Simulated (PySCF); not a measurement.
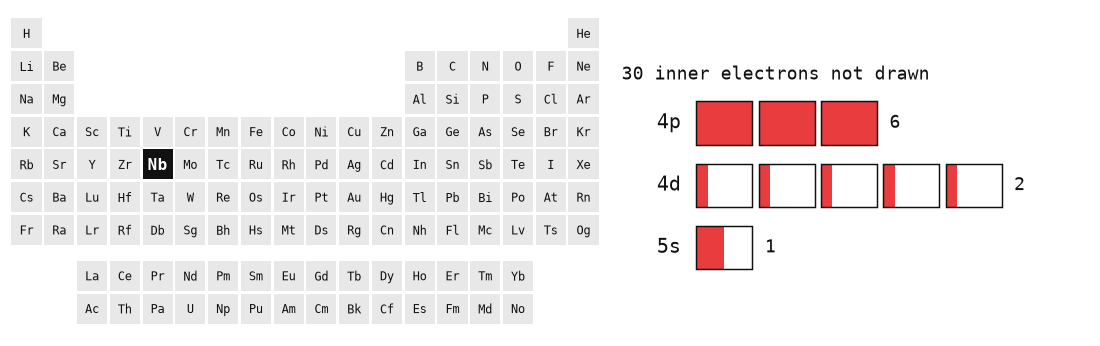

Figure 1. Left, the place of niobium in the periodic table; right, the outer shells of the nominal configuration: a box for each of the 2l + 1 orbitals, shaded by the share of the shell that is filled, with the electron count at the right.

**Atomic calculation, with input and output: Nb²⁺**

- system: Nb²⁺, configuration 1s2 2s2 2p6 3s2 3p6 3d10 4s2 4p6 4d2 5s1, multiplicity 2.
- method: unrestricted LDA, aug-cc-pVDZ-PP with ECP28, scalar-relativistic core potential (PySCF)

**The input**
```python
from pyscf import gto, scf, dft, mp, cc
mol = gto.M(atom="Nb 0 0 0", charge=2, spin=1, symmetry="D2h",
            basis="aug-cc-pVDZ-PP",
            ecp="aug-cc-pVDZ-PP")
mf = dft.UKS(mol, xc="LDA,VWN")
mf.irrep_nelec = {'Ag': (2, 2), 'B1g': (1, 0), 'B1u': (1, 1), 'B2u': (1, 1), 'B3u': (1, 1)}
mf.kernel()
```

The script is an equivalent of what the driver set up; the driver started from orbitals of its own, so the log can be shorter than this script's would be, and it computed the properties (radii, ⟨L²⟩, response) afterwards. It held the occupations shell by shell, which the script's counts by irreducible representation don't always enforce.

**Output (extracts)**
```
damping factor = 0
level_shift factor = 0
DIIS = <class 'pyscf.scf.diis.CDIIS'>
diis_start_cycle = 1
diis_space = 10
diis_damp = 0
SCF conv_tol = 1e-09
SCF conv_tol_grad = None
number electrons alpha = 6  beta = 5
XC functionals = LDA,VWN
    P. A. M. Dirac.,  Math. Proc. Cambridge Philos. Soc. 26, 376 (1930)
    F. Bloch.,  Z. Phys. 57, 545 (1929)
    S. H. Vosko, L. Wilk, and M. Nusair.,  Can. J. Phys. 58, 1200 (1980)
cycle= 1 E= -55.5485078697702  delta_E= -0.00465  |g|= 0.0111  |ddm|= 0.386
cycle= 2 E= -55.5485530003718  delta_E= -4.51e-05  |g|= 0.00499  |ddm|= 0.125
cycle= 3 E= -55.5485648981238  delta_E= -1.19e-05  |g|= 0.00013  |ddm|= 0.0368
cycle= 4 E= -55.5485649064383  delta_E= -8.31e-09  |g|= 8.24e-07  |ddm|= 0.00106
cycle= 5 E= -55.5485649064388  delta_E= -5.54e-13  |g|= 7.21e-08  |ddm|= 7.5e-06
converged SCF energy = -55.5485649064388  <S^2> = 1.7501754  2S+1 = 2.8285512
```

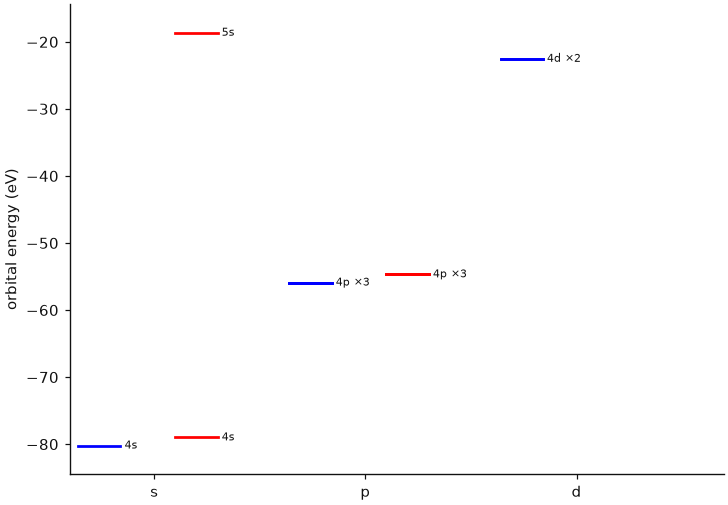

Figure 2. Orbital energies of the mean field, from the top down to −80.2 eV, by angular momentum, α spin at the left of each column and β at the right; ×n counts the orbitals under one label. Empty levels that the record names by l alone aren't drawn. The highest filled orbital is 5s β at −18.6 eV, the lowest empty one d α at −22.2 eV.

**Key numbers**

| quantity | value |
| --- | --- |
| outcome | converged |
| total energy (valence electrons, under a core potential) | −55.548565 hartree |
| ⟨S²⟩ | 1.750 |
| ⟨L²⟩ | 12.00 |
| SCF iterations | 5 |
| hardware | 1 CPU thread, shared host |

**Notes**

The driver held the occupations shell by shell, and empty d levels lie below the filled 5s. The script shown fixes the counts by irreducible representation only, so by itself it can fall to another configuration. This is not the ground configuration of the species. ⟨S²⟩ is 1.75 where a pure state of this multiplicity has 0.75, so the determinant is spin-contaminated.
